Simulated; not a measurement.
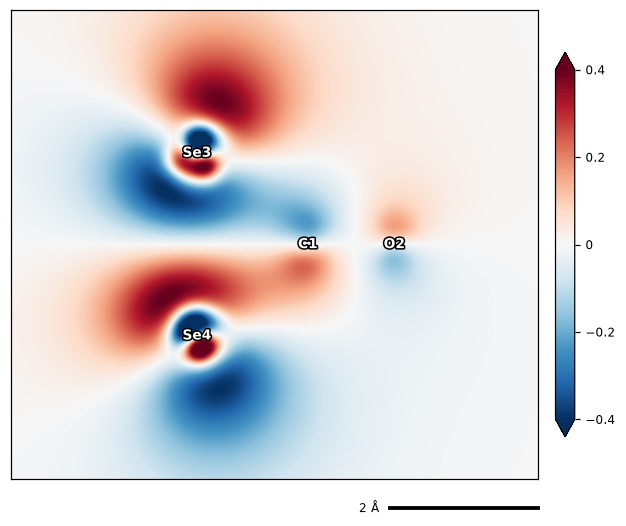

COSe2 (SMILES O=C1[Se][Se]1). The LUMO on the molecular plane (values in Å⁻³ᐟ²; the overall sign is arbitrary).

Geometry: B3LYP-D3(BJ)/6-311G**.

Level of theory: isolated molecule in a Gaussian basis; Kohn-Sham density functional theory, functional PBE0.

```xyz
4

C    -0.8329    0.6063    0.8426
O    -1.6765    0.9243    1.5934
Se    0.9067    1.1925    0.2106
Se   -0.4205   -0.7910   -0.4407
```

### Where does this orbital lie, and at what energy?

By Hirshfeld shares it lies mainly on Se4 (about 45 %) and Se3 (about 45 %); it is symmetric in the molecular plane (an in-plane orbital: σ, lone-pair or in-plane π type). Its energy is −3.44 eV.

Timing: the run behind this (4 atoms in its input) took 8.1 s of wall time on 2 threads of Arm Neoverse V1. The host was shared, so the time is rough. The program was a development build.
